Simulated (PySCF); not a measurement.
**C$_{3}$H$_{9}$BO (SMILES COB(C)C): density, localisation and related maps**

The calculation's input:

```
{"job": {"xc": "PBE0", "basis": "pcSseg-1", "kind": "nmr", "pop": true}, "charge": 0, "multiplicity": 1}
C      1.959373     0.364552    -0.582494
O      1.077869    -0.452140     0.139828
B     -0.269863    -0.265469     0.162424
C     -0.943493     0.905452    -0.660795
C     -1.105604    -1.277791     1.029478
H      2.947748    -0.118012    -0.596138
H      1.632104     0.514247    -1.624942
H      2.066803     1.356365    -0.110583
H     -0.482937     1.882025    -0.433720
H     -2.024968     0.987453    -0.483727
H     -0.795644     0.746223    -1.744017
H     -0.483602    -2.023844     1.543786
H     -1.836844    -1.805833     0.392542
H     -1.706183    -0.736134     1.780694
```

Launched as:

```sh
OMP_NUM_THREADS=1 python ens_run.py task.json out
```

Geometry: PBE0-D3(BJ)/def2-SVP.

Level of theory: PySCF, PBE0/pcSseg-1, SCF density, gas phase, non-relativistic.

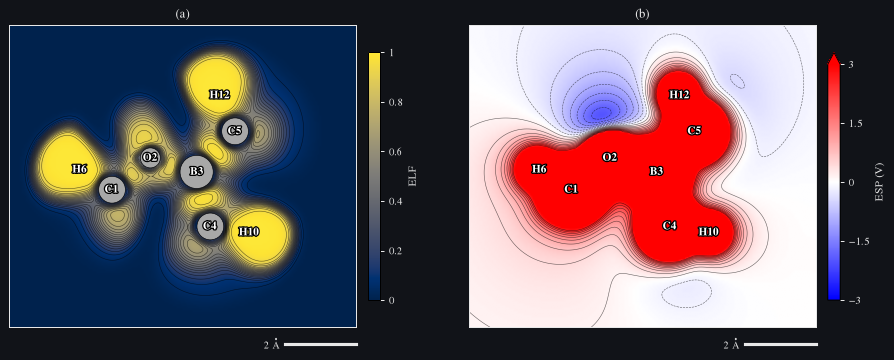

Figure 1. (a) electron localisation function; (b) molecular electrostatic potential on the plane of atoms O2, B3 and C4. Grey discs cover the atomic cores in the ELF map.

Describe what can be read from this map.

- The section cuts through C, O, B and H sites.
- B–O (1.36 Å): the ELF peaks at about 0.90 between the atoms, as expected for a polar covalent bond.
- C–O (1.40 Å): the ELF peaks at about 0.90 between the atoms; a shared but strongly polarised pair.
- C–B (1.57 Å): the ELF peaks at about 1 between the atoms, as expected for a covalent bond.
- C–H (1.10 Å): the ELF climbs to about 1 towards the hydrogen, as it does in any bond to H (a covalent bond by its length).
- The ELF also peaks beside O2, away from the bonds: lone-pair regions.
- In this plane, outside the dense part of the molecule, the potential is most negative (−2.0 V) near O2.

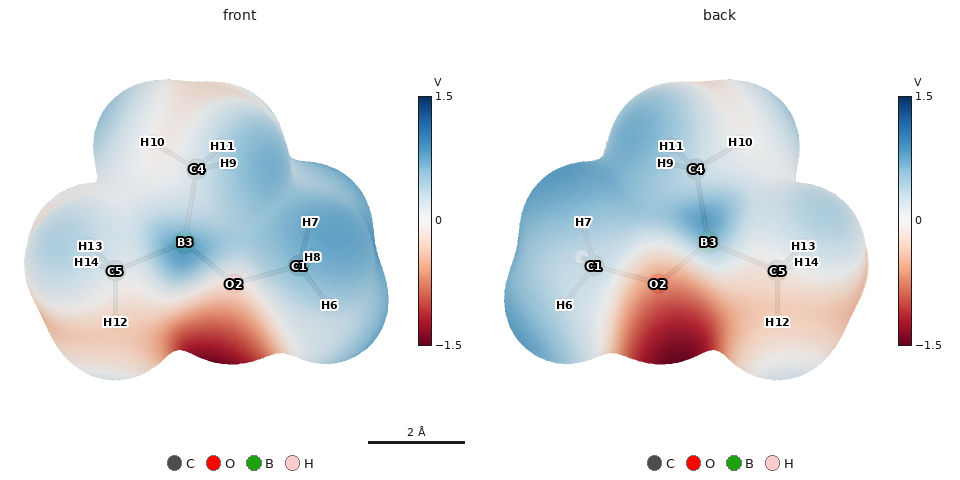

Figure 2. The electrostatic potential painted on the density surface at 0.002 e/bohr³, seen from the front and from behind; the colour scale runs from red (negative) to blue (positive).

Which sites attract a positive test charge, and which a negative one?

A positive charge is drawn to the negative regions and a negative charge to the positive ones. The most negative region (about −1.4 V) lies over O2, the most positive (about +0.8 V) over the B, C and H atoms. O2 is a likely acceptor of a hydrogen bond.

How polar is the molecule by this calculation?

Its dipole moment is 1.52 D.

Run time: the PBE0/pcSseg-1 NMR shielding run behind this (14 atoms in its input) took 14 s (wall time) on one thread of Arm Neoverse V1, with a peak memory of 0.63 GiB. The host was shared, so the time is rough.
